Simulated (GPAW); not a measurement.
**Near-edge structure at the B K edge of ZrCo3B2 (P6/mmm)**

Aim: the near-edge shape at the B K edge of ZrCo3B2 (P6/mmm), and what the core hole does to it.

Main program and level: GPAW 26.7.0; X-ray absorption from dipole matrix elements to empty bands, plane-wave PAW LDA.

### 1. The structure

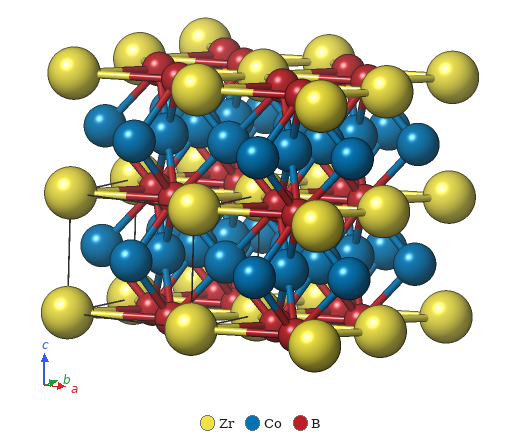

The cell as given, from a free direction (zirconium yellow, cobalt blue, boron red). 2×2×2 cells are drawn. Some periodic images of atoms are drawn too.

Structure file:

```xyz
6
Lattice="4.8630 0.0000 0.0000 -2.4315 4.2115 0.0000 0.0000 0.0000 3.0430" Properties=species:S:1:pos:R:3 pbc="T T T"
Zr    0.0000    0.0000    0.0000
Co   -1.2158    2.1057    1.5215
Co    1.2158    2.1057    1.5215
Co    2.4315    0.0000    1.5215
B     2.4315    1.4038    0.0000
B     0.0000    2.8077    0.0000
```

### 2. The field without a hole

A plain self-consistent run shows whether there is a gap and which moments survive; both decide the set-up of the core-hole run.

File scf.py:

```python
import numpy as np
from ase import Atoms
from ase.parallel import parprint, paropen
from gpaw import GPAW, PW, FermiDirac, Mixer, MixerDif, setup_paths
from gpaw.test import gen
setup_paths.insert(0, '.')
gen('B', name='nch1s', xcname='LDA', corehole=(1, 0, 0), write_xml=True)
from gpaw.mpi import world
world.barrier()

atoms = Atoms('ZrCo3B2',
    cell=[[4.863, 0, 0],
     [-2.4315, 4.21148154, 0],
     [0, 0, 3.043]],
    scaled_positions=[[0, 0, 0],
     [0, 0.5, 0.5],
     [0.5, 0.5, 0.5],
     [0.5, 0, 0.5],
     [0.66666667, 0.33333333, 0],
     [0.33333333, 0.66666667, 0]],
    magmoms=[0.0, 3.0, 3.0, 3.0, 0.0, 0.0],
    pbc=True)
atoms.calc = calc = GPAW(legacy_gpaw=True, mode=PW(430), xc='LDA', setups={4: 'nch1s'},
    kpts={'size': (6, 6, 8), 'gamma': True}, occupations=FermiDirac(0.05),
    charge=0, mixer=MixerDif(0.05, 8, 50), maxiter=150,
    convergence={'density': 0.0001}, txt='scf.txt')
energy = atoms.get_potential_energy() + calc.get_reference_energy()
ef = calc.get_fermi_level()
out = dict(energy=energy, fermi=ef, forces=atoms.get_forces().tolist(), magmoms=atoms.get_magnetic_moments().tolist())
parprint(f'all-electron energy {energy:.4f} eV, Fermi level {ef:.4f} eV')
ev = np.array([[calc.get_eigenvalues(k, s) for k in range(len(calc.get_ibz_k_points()))] for s in range(calc.get_number_of_spins())])
out['homo'], out['lumo'], out['counts'] = ev[ev < ef].max(), ev[ev > ef].min(), sorted(set((ev < ef).sum((0, 2)).tolist()))
out['filled'] = (ev[:, 0] < ef).sum(1).tolist()
import json
with paropen('out.json', 'w') as f:
    json.dump(out, f)
```

Launch:

```sh
$ OMP_NUM_THREADS=1 mpirun -n 4 gpaw python scf.py
```

Numbers of over 12 decimals in the logs are rounded to 6 here.

Output:

```text
Input parameters:
  convergence: {density: 0.0001}
  kpts: {gamma: True,
         size: (6, 6, 8)}
  maxiter: 150
  mixer: {backend: pulay,
          beta: 0.05,
          method: difference,
          nmaxold: 8,
          weight: 50}
  mode: {ecut: 430.0,
         name: pw}
  occupations: {fixmagmom: False,
                name: fermi-dirac,
                width: 0.05}
  setups: {4: nch1s}

Initialize ...

[... PAW data sets ...]

Reference energy: -212626.591379  # eV

Spin-polarized calculation.
Initial magnetic moment: 9.000000

[... convergence settings ...]
Symmetries present (total): 8
  [... symmetry matrices ...]

288 k-points: 6 x 6 x 8 Monkhorst-Pack grid + [1/12,1/12,1/16]
45 k-points in the irreducible part of the Brillouin zone
       k-points in crystal coordinates                weights
   0:     0.00000000    0.00000000    0.00000000          1/288
   1:     0.00000000    0.00000000    0.12500000          2/288
   2:     0.00000000    0.00000000    0.25000000          2/288
   3:     0.00000000    0.00000000    0.37500000          2/288
   4:     0.00000000    0.00000000    0.50000000          1/288
   5:     0.16666667    0.00000000    0.00000000          6/288
   6:     0.16666667    0.00000000    0.12500000         12/288
   7:     0.16666667    0.00000000    0.25000000         12/288
   8:     0.16666667    0.00000000    0.37500000         12/288
   9:     0.16666667    0.00000000    0.50000000          6/288
          ...
  44:     0.50000000    0.50000000    0.50000000          3/288

Wave functions: Plane wave expansion
  Cutoff energy: 430.000 eV
  Number of coefficients (min, max): 1246, 1282
  Pulay-stress correction: 0.000000 eV/Ang^3 (de/decut=0.000000)
  Using FFTW library
  Wavefunction extrapolation:
    Improved wavefunction reuse through dual PAW basis

Occupation numbers: Fermi-Dirac:
  width: 0.0500  # eV

Eigensolver
   Davidson(niter=2)

Densities:
  Coarse grid: 24*24*15 grid
  Fine grid: 48*48*30 grid
  Total Charge: 0.000000

Density mixing:
  Method: difference
  Backend: pulay
  Linear mixing parameter: 0.05
  old densities: 8
  Width of damping distribution: 1.1
  Damping of long wavelength oscillations: 50

[... Hamiltonian set-up ...]
Number of atoms: 6
Number of atomic orbitals: 48
Number of bands in calculation: 37
Number of valence electrons: 45
Bands to converge: occupied

... initialized

Initializing position-dependent things.

Density initialized from atomic densities
Creating initial wave functions:
  37 bands from LCAO basis set

        Co    Co
                Co
            B    B
          Zr

Atomic positions and initial magnetic moments

Positions:
   0 Zr     0.000000    0.000000    0.000000    ( 0.0000,  0.0000,  0.0000)
   1 Co    -1.215750    2.105741    1.521500    ( 0.0000,  0.0000,  3.0000)
   2 Co     1.215750    2.105741    1.521500    ( 0.0000,  0.0000,  3.0000)
   3 Co     2.431500    0.000000    1.521500    ( 0.0000,  0.0000,  3.0000)
   4 B      2.431500    1.403827    0.000000    ( 0.0000,  0.0000,  0.0000)
   5 B     -0.000000    2.807654    0.000000    ( 0.0000,  0.0000,  0.0000)

Unit cell:
           periodic     x           y           z      points  spacing
  1. axis:    yes    4.863000    0.000000    0.000000    24     0.1755
  2. axis:    yes   -2.431500    4.211482    0.000000    24     0.1755
  3. axis:    yes    0.000000    0.000000    3.043000    15     0.2029

  Lengths:   4.863000   4.863000   3.043000
  Angles:   90.000000  90.000000 120.000000

Effective grid spacing dv^(1/3) = 0.1932

iter:   1   -53.120873                   +9.0186
iter:   2   -54.739076   -0.59  -1.25    +5.0651
iter:   3   -54.760384   -1.07  -1.29    +0.2357
iter:   4   -54.631068   -1.78  -1.51    +0.8552
iter:   5   -54.689981   -2.01  -1.62    +0.5789
iter:   6   -54.642393   -2.38  -1.65    +0.1350
iter:   7   -54.716013   -1.95  -1.74    +0.0708
iter:   8   -54.664657   -2.58  -1.88    +0.0238
iter:   9   -54.670898   -2.85  -2.09    +0.0183
iter:  10   -54.685431c  -3.11  -2.42    +0.0020
[... 46 further cycles ...]
iter:  57   -54.669178   -4.48  -4.18c   +0.0000
iter:  58   -54.657583c  -4.95  -4.20c   +0.0000
iter:  59   -54.658908c  -6.79  -4.16c   +0.0000
iter:  60   -54.661420c  -6.08  -4.18c   +0.0000
iter:  61   -54.665344c  -5.63  -4.29c   +0.0000
iter:  62   -54.675009c  -4.91  -4.33c   +0.0000
iter:  63   -54.669261c  -5.69  -4.63c   +0.0000
iter:  64   -54.671673c  -6.42  -4.54c   +0.0000
iter:  65   -54.671015c  -7.36  -4.63c   +0.0000
iter:  66   -54.670826c  -7.99c -4.74c   +0.0000

Converged after 66 iterations.

Dipole moment: (-0.000000, -0.000000, -0.000000) |e|*Ang

Total magnetic moment: (0.000000, 0.000000, 0.000000)
Local magnetic moments:
   0 Zr ( 0.000000,  0.000000,  0.000000)
   1 Co ( 0.000000,  0.000000,  0.000000)
   2 Co ( 0.000000,  0.000000,  0.000000)
   3 Co ( 0.000000,  0.000000,  0.000000)
   4 B  ( 0.000000,  0.000000, -0.000000)
   5 B  ( 0.000000,  0.000000, -0.000000)

Energy contributions relative to reference atoms: (reference = -212626.591379)

Kinetic:        +32.436691
Potential:      -29.343429
External:        +0.000000
XC:             -58.760062
Entropy (-ST):   -0.027783
Local:           +1.009866
SIC:             +0.000000
--------------------------
Free energy:    -54.684717
Extrapolated:   -54.670826

Spin contamination: 0.000000 electrons
Showing only first 2 kpts
                      Up                     Down
 Kpt  Band  Eigenvalues  Occupancy  Eigenvalues  Occupancy
  0    20     10.39363    1.00000     10.39363    1.00000
  0    21     10.61546    0.99994     10.61546    0.99994
  0    22     11.48336    0.00046     11.48336    0.00046
  0    23     11.51752    0.00023     11.51752    0.00023

  1    20     10.58784    0.99996     10.58784    0.99996
  1    21     10.68637    0.99974     10.68637    0.99974
  1    22     11.19435    0.12992     11.19435    0.12992
  1    23     11.52036    0.00022     11.52036    0.00022

Fermi level: 11.09927

No gap
No difference between direct/indirect transitions

Forces in eV/Ang:
  0 Zr    0.00000   -0.00000    0.00000
  1 Co   -0.00000   -0.00000    0.00000
  2 Co    0.00000   -0.00000    0.00000
  3 Co    0.00000    0.00000    0.00000
  4 B     0.00000   -0.06423    0.00000
  5 B    -0.00000    0.06423    0.00000
Scalar-relativistic atomic LDA calculation for B (Boron, Z=5)
Core hole in 1s state (1s occupation: 2.0)
300 radial gridpoints.
|------------------------------------------------|
|------------------------------------------------|
[... the atom generator's iteration count ...]

Energy contributions:
-------------------------
Kinetic:      +24.180604
XC:            -3.523894
Potential:    -45.007336
-------------------------
Total:        -24.350626

state      eigenvalue         ekin         rmax
-----------------------------------------------
1s^2.0 :    -6.565858    10.670813        0.212
2s^2.0 :    -0.344821     1.048488        1.518
2p^1.0 :    -0.136481     0.742001        1.561
-----------------------------------------------
(units: Bohr and Hartree)

Generating PAW setup
Kinetic energy of the core from tauc = 21.348427
Cutoffs:
rc(s)=1.200
rc(p)=1.200
rc(d)=1.200
rc(vbar)=1.080
rc(comp)=1.200
rc(nct)=1.200

Kinetic energy of the core states: 21.341627
Charge: 0.0
Core electrons: 2.0
Valence electrons: 3.0
Pseudo-core charge: 0.117059
Shape function alpha=6.944
Pseudo-electron charge 3.110279
state    eigenvalue         norm
--------------------------------
2s(2) :    -0.344821     1.005361
*s    :     0.655179
2p(1) :    -0.136481     0.982498
*p    :     0.863519
*d    :     0.000000
--------------------------------

Diagonalizing with gridspacing h=0.050

state   all-electron     PAW
-------------------------------
2s:      -0.344821    -0.345234
2p:      -0.136481    -0.136840
*d:                    0.041809
*f:                    0.072211
-------------------------------
all-electron energy -212681.2622 eV, Fermi level 11.0993 eV
```

Elapsed: 84 s, on 4 MPI ranks of Arm Neoverse V2, shared host; peak memory 0.26 GiB; 5.6 min of CPU time.

The mesh shows no gap, so the system is treated as a metal and the core electron is put at the Fermi level (neutral cell).

### 3. Spectrum without a core hole, B atom 5

This cheap baseline ignores the attraction of the hole: it shows the absorber's empty states as they are in the ground state. The data set with a hole of occupation 0 only carries the core orbital.

The absorber has 6 Co at 2.07 Å (distorted trigonal prismatic, site symmetry -6m2).

File xas.py:

```python
import numpy as np
from ase import Atoms
from ase.parallel import parprint, paropen
from gpaw import GPAW, PW, FermiDirac, Mixer, MixerDif, setup_paths
from gpaw.test import gen
setup_paths.insert(0, '.')
gen('B', name='nch1s', xcname='LDA', corehole=(1, 0, 0), write_xml=True)
from gpaw.mpi import world
world.barrier()

atoms = Atoms('ZrCo3B2',
    cell=[[4.863, 0, 0],
     [-2.4315, 4.21148154, 0],
     [0, 0, 3.043]],
    scaled_positions=[[0, 0, 0],
     [0, 0.5, 0.5],
     [0.5, 0.5, 0.5],
     [0.5, 0, 0.5],
     [0.66666667, 0.33333333, 0],
     [0.33333333, 0.66666667, 0]],
    magmoms=[0.0, 3.0, 3.0, 3.0, 0.0, 0.0],
    pbc=True)
atoms.calc = calc = GPAW(legacy_gpaw=True, mode=PW(430), xc='LDA', setups={4: 'nch1s'},
    kpts={'size': (8, 8, 11), 'gamma': True}, occupations=FermiDirac(0.1),
    charge=0, mixer=MixerDif(0.05, 8, 50), maxiter=150,
    convergence={'density': 0.0001}, txt='scf.txt')
energy = atoms.get_potential_energy() + calc.get_reference_energy()
ef = calc.get_fermi_level()
out = dict(energy=energy, fermi=ef, forces=atoms.get_forces().tolist(), magmoms=atoms.get_magnetic_moments().tolist())
parprint(f'all-electron energy {energy:.4f} eV, Fermi level {ef:.4f} eV')
ev = np.array([[calc.get_eigenvalues(k, s) for k in range(len(calc.get_ibz_k_points()))] for s in range(calc.get_number_of_spins())])
out['homo'], out['lumo'], out['counts'] = ev[ev < ef].max(), ev[ev > ef].min(), sorted(set((ev < ef).sum((0, 2)).tolist()))
out['filled'] = (ev[:, 0] < ef).sum(1).tolist()

from ase.units import Ha
from gpaw.xas import dipole_matrix_elements
nb = int(calc.get_number_of_electrons() / 2) + 60
top, nb = nb, nb + 8 + nb // 12
nscf = calc.fixed_density(kpts={'size': (5, 5, 7), 'gamma': True}, nbands=nb,
    convergence={'bands': top, 'eigenstates': 1e-5}, maxiter=60, txt='nscf.txt')
cell = atoms.cell.array
ops = [cell.T @ U.T @ np.linalg.inv(cell.T) for U in nscf.wfs.kd.symmetry.op_scc]
E = np.arange(-25, 34, 0.1)
fwhm = np.interp(E, [4, 25], [0.9, 3.5])
Y, X, zero, highest = 0, 0, 1e9, 1e9
for spin in range(nscf.get_number_of_spins()):
    wfs = nscf.wfs
    A = dipole_matrix_elements(wfs.setups[4])
    eps = np.zeros((wfs.kd.nibzkpts, nb))
    d = np.zeros((3, A.shape[1], wfs.kd.nibzkpts, nb), complex)
    for kpt in wfs.kpt_u:
        if kpt.s == spin and 4 in kpt.P_ani:
            eps[kpt.k] = kpt.eps_n * Ha
            d[:, :, kpt.k] = (kpt.weight * wfs.nspins / 2) ** 0.5 * np.inner(A, kpt.P_ani[4])
    world.sum(eps)
    world.sum(d)
    T = np.einsum('amkn,bmkn->abkn', d, d.conj()).real
    T = sum(np.einsum('ai,ijkn,bj->abkn', R, T, R) for R in ops) / len(ops)
    empty = eps > ef
    zero, highest = min(zero, eps[empty].min()), min(highest, eps[:, top - 1].min())
    lines = [(eps, T, empty)] if spin == 0 else lines + [(eps, T, empty)]
for eps, T, empty in lines:
    f = np.einsum('aakn->akn', T).reshape(3, -1)
    x = eps.ravel() - zero
    w = np.interp(x, E, fwhm) / 2.35482
    g = np.exp(-0.5 * ((E[:, None] - x) / w) ** 2) / (w * (2 * np.pi) ** 0.5)
    Y = Y + (f * empty.ravel()) @ g.T
    X = X + (f * ~empty.ravel()) @ g.T
out.update(E=E.round(2).tolist(), xas=Y.tolist(), xes=X.tolist(), zero=zero, valid=highest - zero, nk=len(eps), nb=nb)
for i in range(0, len(E), 10):
    parprint(f'{E[i]:7.2f}', *(f'{v:10.3e}' for v in Y[:, i]))
import json
with paropen('out.json', 'w') as f:
    json.dump(out, f)
```

Launch:

```sh
$ OMP_NUM_THREADS=1 mpirun -n 4 gpaw python xas.py
```

Output:

```text
Input parameters:
  convergence: {density: 0.0001}
  kpts: {gamma: True,
         size: (8, 8, 11)}
  maxiter: 150
  mixer: {backend: pulay,
          beta: 0.05,
          method: difference,
          nmaxold: 8,
          weight: 50}
  mode: {ecut: 430.0,
         name: pw}
  occupations: {fixmagmom: False,
                name: fermi-dirac,
                width: 0.1}
  setups: {4: nch1s}

Initialize ...

[...]
2s:      -0.344821    -0.345234
2p:      -0.136481    -0.136840
*d:                    0.041809
*f:                    0.072211
-------------------------------
all-electron energy -212681.2767 eV, Fermi level 11.1067 eV
 -25.00 4.826e-251 3.288e-251 1.186e-251
 -24.00 2.790e-241 1.948e-241 7.277e-242
 -23.00 1.026e-231 7.344e-232 2.833e-232
 -22.00 2.403e-222 1.763e-222 6.996e-223
[...]
32.00  6.666e-04  6.178e-04  5.056e-04
  33.00  5.436e-04  4.868e-04  4.952e-04
[key lines of the parts left out:]
Converged after 64 iterations.
Dipole moment: (-0.000000, 0.000000, -0.000000) |e|*Ang
Free energy:    -54.743459
Fermi level: 11.10666
```

Wall time 2.8 min (4 MPI ranks); peak memory 0.35 GiB; 11 min of CPU time.

The B K spectrum, B atom 5, no core hole (energy from the lowest empty level; intensity scaled to a mean of 1 over the first 20 eV; polarised curves are means over the symmetry-equivalent atoms):

| E (eV) | isotropic | ε ⊥ c | ε ∥ c |
| --- | --- | --- | --- |
| -2.0 | 0.00 | 0.00 | 0.00 |
| -0.5 | 0.05 | 0.04 | 0.05 |
| 1.0 | 0.76 | 0.75 | 0.79 |
| 2.5 | 0.46 | 0.46 | 0.47 |
| 4.0 | 1.04 | 1.01 | 1.10 |
| 5.5 | 2.44 | 2.89 | 1.54 |
| 7.0 | 1.72 | 2.22 | 0.70 |
| 8.5 | 0.54 | 0.72 | 0.18 |
| 10.0 | 0.55 | 0.65 | 0.36 |
| 11.5 | 0.67 | 0.42 | 1.17 |
| 13.0 | 0.98 | 0.56 | 1.82 |
| 14.5 | 0.86 | 0.61 | 1.36 |
| 16.0 | 1.12 | 0.96 | 1.45 |
| 17.5 | 1.24 | 1.19 | 1.34 |
| 19.0 | 0.84 | 0.84 | 0.84 |
| 20.5 | 0.87 | 0.93 | 0.75 |
| 22.0 | 0.99 | 1.10 | 0.77 |
| 23.5 | 0.87 | 0.93 | 0.75 |
| 25.0 | 0.71 | 0.77 | 0.58 |
| 26.5 | 0.60 | 0.67 | 0.45 |
| 28.0 | 0.57 | 0.64 | 0.42 |
| 29.5 | 0.62 | 0.70 | 0.45 |
| 31.0 | 0.60 | 0.67 | 0.46 |

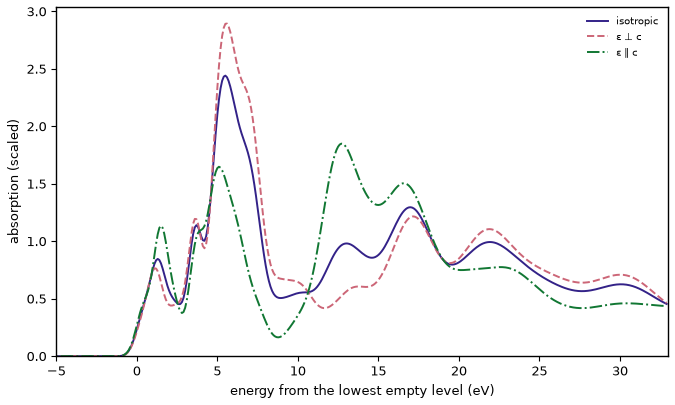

The B K edge, B atom 5, no core hole: main maxima at 3.7, 5.5 and 17.0 eV.

Main maxima below 24 eV (height): 1.3 eV (0.85), 3.7 eV (1.14), 5.5 eV (2.44), 13.0 eV (0.98), 17.0 eV (1.30) and 21.9 eV (0.99). A K edge sees empty p states on the absorber.

The same matrix elements for filled bands give the B K emission of B atom 5 (ground-state approximation; energy from the lowest empty level, largest value 1):

| E (eV) | emission |
| --- | --- |
| -24.0 | 0.00 |
| -22.5 | 0.00 |
| -21.0 | 0.00 |
| -19.5 | 0.00 |
| -18.0 | 0.00 |
| -16.5 | 0.00 |
| -15.0 | 0.00 |
| -13.5 | 0.00 |
| -12.0 | 0.00 |
| -10.5 | 0.01 |
| -9.0 | 0.04 |
| -7.5 | 0.05 |
| -6.0 | 0.28 |
| -4.5 | 0.81 |
| -3.0 | 0.80 |
| -1.5 | 0.26 |
| 0.0 | 0.11 |
| 1.5 | 0.00 |
| 3.0 | 0.00 |

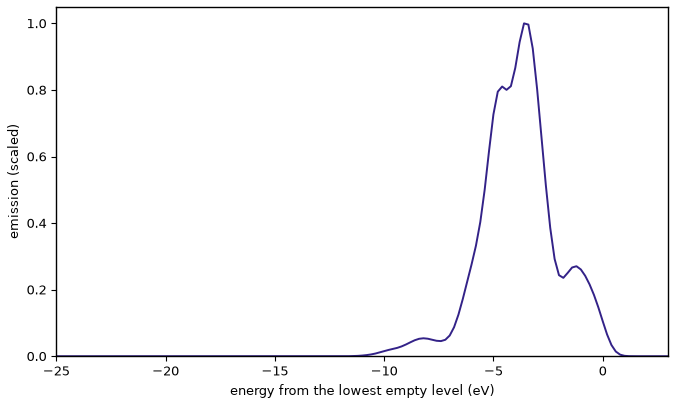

X-ray emission from the filled bands.

Emission maxima: -3.6 eV (1.00).

### 4. Supercell without a hole, the energy reference

The photon energy needs a difference of total energies, so the cell and mesh of the coming hole run are first run without a hole.

Edit scf.py of step 2 so:

```diff
@@ -10,16 +10,28 @@
 
-atoms = Atoms('ZrCo3B2',
-    cell=[[4.863, 0, 0],
-     [-2.4315, 4.21148154, 0],
-     [0, 0, 3.043]],
+atoms = Atoms('Zr3Co9B6',
+    cell=[[-2.4315, 4.21148154, 3.043],
+     [-2.4315, -4.21148154, 3.043],
+     [4.863, 0, 3.043]],
     scaled_positions=[[0, 0, 0],
-     [0, 0.5, 0.5],
-     [0.5, 0.5, 0.5],
-     [0.5, 0, 0.5],
+     [0.33333333, 0.33333333, 0.33333333],
+     [0.66666667, 0.66666667, 0.66666667],
+     [0.5, 0, 0],
+     [0.83333333, 0.33333333, 0.33333333],
+     [0.16666667, 0.66666667, 0.66666667],
+     [0.33333333, 0.83333333, 0.33333333],
+     [0.66666667, 0.16666667, 0.66666667],
+     [0, 0.5, 0],
+     [0, 0, 0.5],
+     [0.33333333, 0.33333333, 0.83333333],
+     [0.66666667, 0.66666667, 0.16666667],
+     [0, 0.66666667, 0.33333333],
+     [0.33333333, 0, 0.66666667],
      [0.66666667, 0.33333333, 0],
-     [0.33333333, 0.66666667, 0]],
-    magmoms=[0.0, 3.0, 3.0, 3.0, 0.0, 0.0],
+     [0.33333333, 0.66666667, 0],
+     [0.66666667, 0, 0.33333333],
+     [0, 0.33333333, 0.66666667]],
+    magmoms=[0.0, 0.0, 0.0, 3.0, 3.0, 3.0, 3.0, 3.0, 3.0, 3.0, 3.0, 3.0, 0.0, 0.0, 0.0, 0.0, 0.0, 0.0],
     pbc=True)
-atoms.calc = calc = GPAW(legacy_gpaw=True, mode=PW(430), xc='LDA', setups={4: 'nch1s'},
-    kpts={'size': (6, 6, 8), 'gamma': True}, occupations=FermiDirac(0.05),
+atoms.calc = calc = GPAW(legacy_gpaw=True, mode=PW(430), xc='LDA', setups={12: 'nch1s'},
+    kpts={'size': (3, 3, 3), 'gamma': True}, occupations=FermiDirac(0.1),
     charge=0, mixer=MixerDif(0.05, 8, 50), maxiter=150,
```

Launch:

```sh
$ OMP_NUM_THREADS=1 mpirun -n 4 gpaw python scf.py
```

Output:

```text
Input parameters:
  convergence: {density: 0.0001}
  kpts: {gamma: True,
         size: (3, 3, 3)}
  maxiter: 150
  mixer: {backend: pulay,
          beta: 0.05,
          method: difference,
          nmaxold: 8,
          weight: 50}
  mode: {ecut: 430.0,
         name: pw}
  occupations: {fixmagmom: False,
                name: fermi-dirac,
                width: 0.1}
  setups: {12: nch1s}

Initialize ...

[...]
2s(2) :    -0.344821     1.005361
*s    :     0.655179
2p(1) :    -0.136481     0.982498
*p    :     0.863519
*d    :     0.000000
--------------------------------

Diagonalizing with gridspacing h=0.050

state   all-electron     PAW
-------------------------------
2s:      -0.344821    -0.345234
2p:      -0.136481    -0.136840
*d:                    0.041809
*f:                    0.072211
-------------------------------
all-electron energy -638043.6933 eV, Fermi level 11.0964 eV
[key lines of the parts left out:]
Converged after 22 iterations.
Dipole moment: (-0.000000, -0.000000, -0.000000) |e|*Ang
Free energy:   -164.052006
Fermi level: 11.09641
```

Elapsed: 2.1 min, on 4 MPI ranks; peak memory 0.44 GiB.

Reference energy: -638043.693 eV with the cores included.

(Continued in part 2 of 2.)

[Banner, clock and machine lines of the logs are left out without a mark of their own.]

[Logs are printed without paths, hosts, clocks, repeated set-up lines and the standing remarks that a program may print on its own settings, such as how far it seeks lower states.]

[Hosts, paths, dates, database ids (printed as entryN), source tags and the programs' standing remarks are cut or masked in the printed files.]

[Lists of maxima count a maximum above −3 eV only where it reaches 4 % of the highest in the window and stands out from its surroundings by 2 % of it (1.5 % where it reaches 55 %); shoulders and weaker maxima are passed over, and of the rest the first, up to two pre-edge ones and the few strongest are named.]
